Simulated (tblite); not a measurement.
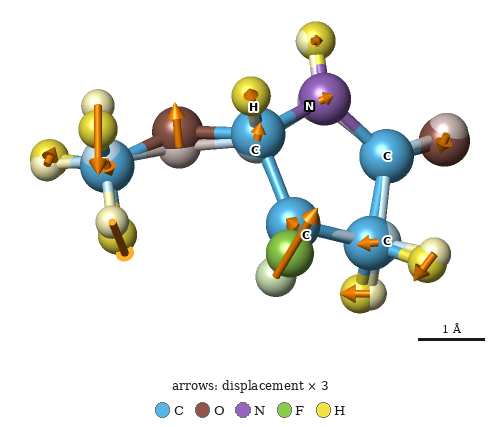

A relaxation of C5H7FNO2 (multiplicity 2). The starting structure is drawn faded, the final one solid; orange arrows show the displacements, magnified 3 times. The two geometries are superimposed by the best rigid fit.

Style: ball-and-stick. Shown at a tilt.

Level of theory: GFN2-xTB geometry optimisation, gas phase (tblite). 

Q: What did the optimiser do to the structure, and how much energy did it gain?

A: The largest move after the best rigid fit is that of the F atom, 0.48 Å. Largest moves by element: F 0.48 Å, H 0.43 Å, O 0.23 Å, C 0.11 Å, N 0.08 Å. Near-neighbour distances that change, for instance: C–O 1.391 → 1.415 Å, C–C 1.480 → 1.503 Å, C–C 1.512 → 1.534 Å, C–O 1.431 → 1.409 Å. Among the angles between lasting bonds that change: O–C–H 113.7° → 108.5°, C–C–F 122.7° → 117.9°, N–C–H 107.6° → 112.1°. Over 82 geometry steps the energy falls by 16.4 kJ/mol.

Run time: the GFN2-xTB geometry optimisation behind this (16 atoms in its input) took 0.39 s on one thread of Arm Neoverse V2, with a peak memory of 0.18 GiB. The host was shared with other jobs.
